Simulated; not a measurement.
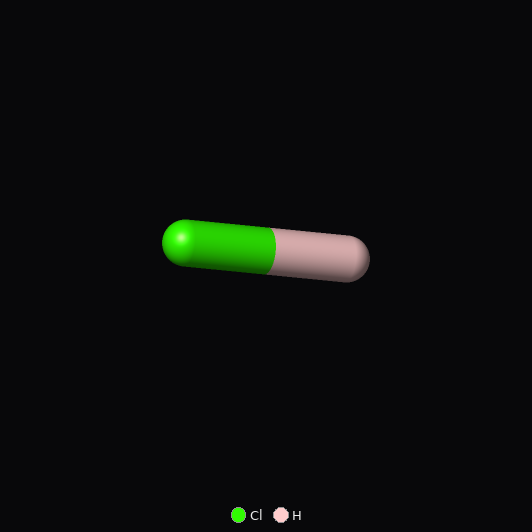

Computed geometry: PBE0-D4/def2-TZVP optimisation. Properties computed with RKS PBE0-D4/def2-TZVP.

Computed properties:

The species is HCl.
- dipole moment: 1.26 D
- harmonic zero-point energy: 17.9 kJ/mol

The PBE0-D4/def2-TZVP vibrational analysis behind this (2 atoms in its input) took 1.2 s (wall time) on 4 threads of Arm Neoverse V1. The host was shared with other jobs. The program was a development build.
